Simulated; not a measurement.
The electronic bands computed for armchair BAs nanoribbon (N = 10, H edges).

Level of theory: DFT PBE, plane waves, PAW; relaxation at a fixed period. Run with stretch 1.04, cutoff 420 eV, 1×1×10 k-mesh, Fermi-Dirac occupations, smearing width 0.05 eV, PAW set soft 2. Values taken over the cell's volume include its vacuum. The program's warnings: stress SCF threshold loose.

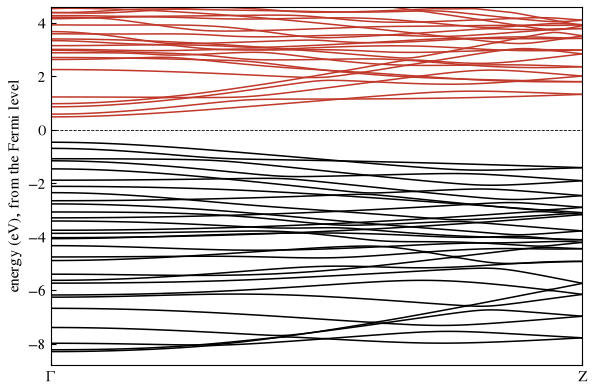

Electronic bands along the path; lines of filled and empty bands in two colours.

Q: Read off the main features.

The 184 valence electrons fill 92 bands exactly, which allows a gap. The path shows a direct gap of 0.95 eV (valence top at Γ, conduction bottom at Γ).

Measured cost: 6 min on 4 threads of Arm Neoverse V1, shared host (relaxation of atoms and bands, PBE, B5As5H2, 24 atoms, k-mesh 1×1×10, cutoff 420 eV).

[Hosts, paths, dates, database ids (printed as entryN), source tags and the programs' standing remarks are cut or masked in the printed files.]
